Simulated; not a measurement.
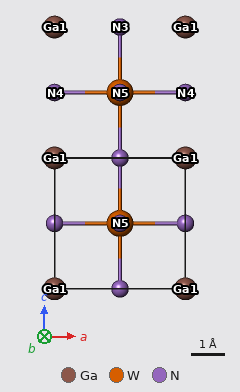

Starting structure of a crystal of GaWN3 (a generated structure, set up in Pm-3m) (coarse preliminary run). The picture is a ball-and-stick view of the cell of the calculation, repeated 1 × 1 × 2 with one cell outlined, seen along the b axis.

The calculation used DFT PBE, scalar-relativistic, plane waves, PAW.

Input
```yaml
crystal:
  lattice:
    - [4.0824045, 0.0, 0.0]
    - [0.0, 4.0824045, 0.0]
    - [0.0, 0.0, 4.0824045]
  atoms:
    - { symbol: Ga, position: [0.0, 0.0, 0.0] }
    - { symbol: W, position: [0.5, 0.5, 0.5] }
    - { symbol: "N", position: [0.5, 0.5, 0.0] }
    - { symbol: "N", position: [0.0, 0.5, 0.5] }
    - { symbol: "N", position: [0.5, 0.0, 0.5] }
basis:
  ecutwfc: 420
kpoints:
  mp_grid: { grid: [4, 4, 4] }
hamiltonian:
  xc: pbe
scf:
  occupations: { method: gaussian, width: 0.1 }
  lower_state_search: "off"
output:
  forces: true
  stress: true
  eigenvalues: true
  populations: true
magnetization:
  spin_polarized: true
relax:
  adjacent_minimum: "off"
  f_tol: 0.04
  max_steps: 70
  cell: { stress_tol: 0.4 }
```

Run as
```bash
dft run input.yaml --threads 1 --pin off --max-ram 2048MiB --backend cpu --events-out ev --progress --plain --runs-dir out
```

Q: What does the optimiser find from here?

A: After 2 accepted moves (3 points after the start) the energy has fallen by 98.0 meV per cell of the calculation. All forces vanish by symmetry, so only the cell relaxes. The pressure goes from −8.25 to −0.36 GPa. At 1 point the geometry stayed and the basis and grid were re-selected for the new cell (energy shift of 7.4 meV per cell of the calculation at most each time). No atom moves by more than 0.005 Å relative to the cell. The volume changes by −5.6 %, with a = b = c 4.082 → 4.004 Å (−1.9 %). Some distances before and after: W2–N3 2.041 → 2.002 Å. The space group stays Pm-3m (No. 221). The run may lie on a higher electronic state than the lowest, so the end point isn't shown to be the ground-state structure. Cost: 34 s on 1 thread of Arm Neoverse V2 (shared host), peak memory 0.39 GiB.

The structure at the end:

```
Ga W N
1.0
     4.00413    0.00000    0.00000
     0.00000    4.00413    0.00000
     0.00000    0.00000    4.00413
Ga W N
1 1 3
Direct
  0.00000 0.00000 0.00000
  0.50000 0.50000 0.50000
  0.50000 0.50000 0.00000
  0.00000 0.50000 0.50000
  0.50000 0.00000 0.50000
```

After the run, drawn alike:

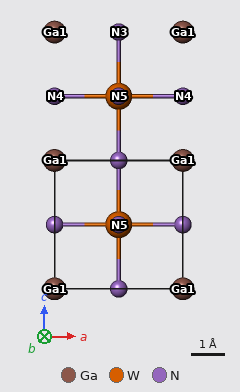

Limits of the set-up: the k-point mesh is coarse for a cell with partly filled bands.
